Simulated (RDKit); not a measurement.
# Run report: SiP2NH8 (charge +1), geometry relaxation

SiP2NH8, charge +1, computed with UFF (RDKit 2026.09.1).

The geometry comes from this level: GFN2-xTB.

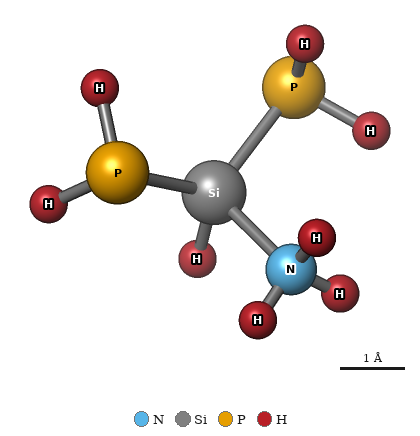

**Figure 1.** The starting structure (ball-and-stick view, seen at a tilt). Bond lengths as drawn: H–N 1.02 Å, H–P 1.39 to 1.40 Å, H–Si 1.47 Å, N–Si 2.02 Å and P–Si 2.25 Å.

The input (run.py):
```python
# UFF minimise with RDKit
import json
import numpy as np
from rdkit import Chem
from rdkit.Chem import AllChem
from rdkit.Chem import rdDetermineBonds

molecule = Chem.MolFromXYZFile("mol.xyz")
rdDetermineBonds.DetermineBonds(molecule, charge=1)
print("perceived SMILES:", Chem.MolToSmiles(Chem.RemoveHs(molecule)))
symbols = [a.GetSymbol() for a in molecule.GetAtoms()]
start = molecule.GetConformer().GetPositions().copy()

ff = AllChem.UFFGetMoleculeForceField(molecule)
e0 = ff.CalcEnergy()
print(f"start   E = {e0:.5f} kcal/mol")
path, flag, n = [], 1, 0
while flag and n < 2000:
    flag = ff.Minimize(maxIts=20, forceTol=0.0001)
    n += 20
    path.append((n, ff.CalcEnergy(), molecule.GetConformer().GetPositions().tolist()))
    print(f"{n:5d}   E = {path[-1][1]:.5f} kcal/mol")
print("converged" if flag == 0 else "iteration limit reached")
final = molecule.GetConformer().GetPositions()
for a, p in zip(symbols, final):
    print(f"{a:<2} {p[0]:11.5f} {p[1]:11.5f} {p[2]:11.5f}")
print(f"energy gained {e0 - path[-1][1]:.4f} kcal/mol")
json.dump(dict(symbols=symbols, start=start.tolist(), start_energy=e0, energy=path[-1][1], final=final.tolist(), path=path, success=flag == 0), open("results.json", "w"))
```

File mol.xyz:
```
12

N     -0.835650     1.296280    -0.319980
Si    -0.089070    -0.381840     0.528090
P      2.030660     0.024870     1.155080
P     -0.654830    -1.741180    -1.169620
H     -0.782980     2.098000     0.307340
H     -0.338150     1.535830    -1.177330
H     -1.816820     1.169470    -0.569770
H     -0.988250    -0.291490     1.681210
H      1.895160     1.413670     1.173000
H      2.545410     0.018090    -0.141070
H     -1.437010    -2.591860    -0.397820
H      0.471520    -2.549840    -1.069120
```

Hardware: 1 thread of Arm Neoverse V1, 24 GiB of memory available, shared host.

Launch command:
```bash
python run.py
```

Output:
```
perceived SMILES: [NH3+][SiH](P)P
start   E = 40.45062 kcal/mol
   20   E = 2.11727 kcal/mol
   40   E = 0.70492 kcal/mol
   60   E = 0.06021 kcal/mol
   80   E = -0.33151 kcal/mol
  100   E = -0.42289 kcal/mol
  120   E = -0.43311 kcal/mol
  140   E = -0.43360 kcal/mol
  160   E = -0.43364 kcal/mol
  180   E = -0.43364 kcal/mol
  200   E = -0.43364 kcal/mol
  220   E = -0.43364 kcal/mol
converged
N     -0.80822     1.21045    -0.27941
Si    -0.05226    -0.27711     0.36507
P      2.08939     0.09072     0.75350
P     -0.26011    -1.90594    -1.10964
H     -0.70982     1.97869     0.42115
H     -0.33252     1.48252    -1.16848
H     -1.82039     1.03054    -0.46332
H     -0.71858    -0.66211     1.61783
H      1.84674     1.34853     1.43842
H      2.31493     0.70845    -0.54176
H     -1.68330    -2.06796    -0.86819
H      0.13412    -2.93678    -0.16518
energy gained 40.8843 kcal/mol
```

Trajectory as extended XYZ (Å, eV, eV/Å), 11 frames, from step=20 to step=220:
```
12
Properties=species:S:1:pos:R:3 step=20 energy=0.09181
N    -0.7884    1.3284   -0.2924
Si   -0.2411   -0.2094    0.3923
P     1.9024   -0.0805    0.9921
P    -0.5088   -1.7699   -1.1511
H    -0.7005    2.0956    0.4240
H    -0.2459    1.5565   -1.1621
H    -1.7910    1.2561   -0.5599
H    -1.0376   -0.5121    1.6054
H     1.8282    1.3666    1.2378
H     2.3904    0.1018   -0.3654
H    -1.4370   -2.5730   -0.3401
H     0.6295   -2.5603   -0.7806
12
Properties=species:S:1:pos:R:3 step=40 energy=0.03057
N    -0.7815    1.3243   -0.3007
Si   -0.2033   -0.2302    0.3545
P     1.9334   -0.0693    0.8761
P    -0.4612   -1.8209   -1.1480
H    -0.6672    2.0727    0.4234
H    -0.2214    1.5747   -1.1462
H    -1.7859    1.2456   -0.5726
H    -0.9759   -0.5805    1.5594
H     1.8001    1.2968    1.3733
H     2.3287    0.3294   -0.4652
H    -1.5299   -2.4759   -0.3903
H     0.5643   -2.6669   -0.5639
12
Properties=species:S:1:pos:R:3 step=60 energy=0.00261
N    -0.7929    1.2809   -0.3016
Si   -0.1304   -0.2470    0.3539
P     2.0159   -0.0021    0.7984
P    -0.3871   -1.8537   -1.1374
H    -0.6989    2.0413    0.4127
H    -0.2636    1.5378   -1.1646
H    -1.8026    1.1449   -0.5363
H    -0.8409   -0.6202    1.5944
H     1.8223    1.2951    1.4459
H     2.3180    0.5667   -0.5107
H    -1.6472   -2.3212   -0.5696
H     0.4074   -2.8225   -0.3850
12
Properties=species:S:1:pos:R:3 step=80 energy=-0.01438
N    -0.8058    1.2374   -0.2865
Si   -0.0846   -0.2684    0.3583
P     2.0625    0.0562    0.7715
P    -0.3168   -1.8862   -1.1283
H    -0.7069    1.9965    0.4224
H    -0.3063    1.5139   -1.1627
H    -1.8161    1.0733   -0.4971
H    -0.7621   -0.6462    1.6095
H     1.8393    1.3327    1.4345
H     2.3203    0.6568   -0.5287
H    -1.6867   -2.1663   -0.7390
H     0.2631   -2.8997   -0.2540
12
Properties=species:S:1:pos:R:3 step=100 energy=-0.01834
N    -0.8076    1.2150   -0.2810
Si   -0.0589   -0.2760    0.3635
P     2.0845    0.0834    0.7563
P    -0.2686   -1.9006   -1.1149
H    -0.7136    1.9790    0.4249
H    -0.3257    1.4915   -1.1655
H    -1.8194    1.0387   -0.4715
H    -0.7294   -0.6565    1.6145
H     1.8436    1.3443    1.4353
H     2.3169    0.6959   -0.5418
H    -1.6834   -2.0828   -0.8393
H     0.1615   -2.9320   -0.1806
12
Properties=species:S:1:pos:R:3 step=120 energy=-0.01878
N    -0.8081    1.2121   -0.2793
Si   -0.0541   -0.2767    0.3649
P     2.0878    0.0889    0.7546
P    -0.2635   -1.9043   -1.1108
H    -0.7121    1.9795    0.4223
H    -0.3293    1.4857   -1.1668
H    -1.8196    1.0325   -0.4673
H    -0.7208   -0.6618    1.6174
H     1.8468    1.3483    1.4371
H     2.3154    0.7041   -0.5416
H    -1.6845   -2.0741   -0.8604
H     0.1420   -2.9343   -0.1700
12
Properties=species:S:1:pos:R:3 step=140 energy=-0.01880
N    -0.8082    1.2107   -0.2794
Si   -0.0524   -0.2769    0.3651
P     2.0892    0.0906    0.7537
P    -0.2603   -1.9057   -1.1097
H    -0.7107    1.9786    0.4216
H    -0.3319    1.4836   -1.1679
H    -1.8202    1.0307   -0.4643
H    -0.7188   -0.6621    1.6177
H     1.8465    1.3485    1.4381
H     2.3150    0.7073   -0.5421
H    -1.6832   -2.0687   -0.8669
H     0.1349   -2.9366   -0.1658
12
Properties=species:S:1:pos:R:3 step=160 energy=-0.01880
N    -0.8082    1.2105   -0.2794
Si   -0.0523   -0.2771    0.3651
P     2.0893    0.0906    0.7535
P    -0.2603   -1.9059   -1.1097
H    -0.7102    1.9786    0.4214
H    -0.3322    1.4829   -1.1682
H    -1.8203    1.0305   -0.4637
H    -0.7187   -0.6621    1.6178
H     1.8467    1.3486    1.4382
H     2.3151    0.7081   -0.5419
H    -1.6834   -2.0682   -0.8679
H     0.1344   -2.9366   -0.1653
12
Properties=species:S:1:pos:R:3 step=180 energy=-0.01880
N    -0.8082    1.2105   -0.2794
Si   -0.0523   -0.2771    0.3651
P     2.0894    0.0907    0.7535
P    -0.2601   -1.9059   -1.1096
H    -0.7100    1.9787    0.4213
H    -0.3324    1.4827   -1.1684
H    -1.8203    1.0305   -0.4635
H    -0.7186   -0.6621    1.6178
H     1.8467    1.3486    1.4383
H     2.3150    0.7083   -0.5418
H    -1.6833   -2.0680   -0.8681
H     0.1342   -2.9368   -0.1652
12
Properties=species:S:1:pos:R:3 step=200 energy=-0.01880
N    -0.8082    1.2105   -0.2794
Si   -0.0523   -0.2771    0.3651
P     2.0894    0.0907    0.7535
P    -0.2601   -1.9059   -1.1096
H    -0.7098    1.9787    0.4212
H    -0.3325    1.4825   -1.1685
H    -1.8204    1.0305   -0.4633
H    -0.7186   -0.6621    1.6178
H     1.8467    1.3485    1.4384
H     2.3150    0.7084   -0.5418
H    -1.6833   -2.0680   -0.8682
H     0.1341   -2.9368   -0.1652
12
Properties=species:S:1:pos:R:3 step=220 energy=-0.01880
N    -0.8082    1.2105   -0.2794
Si   -0.0523   -0.2771    0.3651
P     2.0894    0.0907    0.7535
P    -0.2601   -1.9059   -1.1096
H    -0.7098    1.9787    0.4212
H    -0.3325    1.4825   -1.1685
H    -1.8204    1.0305   -0.4633
H    -0.7186   -0.6621    1.6178
H     1.8467    1.3485    1.4384
H     2.3149    0.7085   -0.5418
H    -1.6833   -2.0680   -0.8682
H     0.1341   -2.9368   -0.1652
```

Results in brief:

| quantity | value |
| --- | --- |
| outcome | converged |
| total energy | −0.000691 hartree |
| peak memory | 0.075 GiB |

The RDKit run behind this (12 atoms in its input) needed 0.2 s of wall time on one thread of Arm Neoverse V1. The machine was shared with other jobs, which can slow a run.
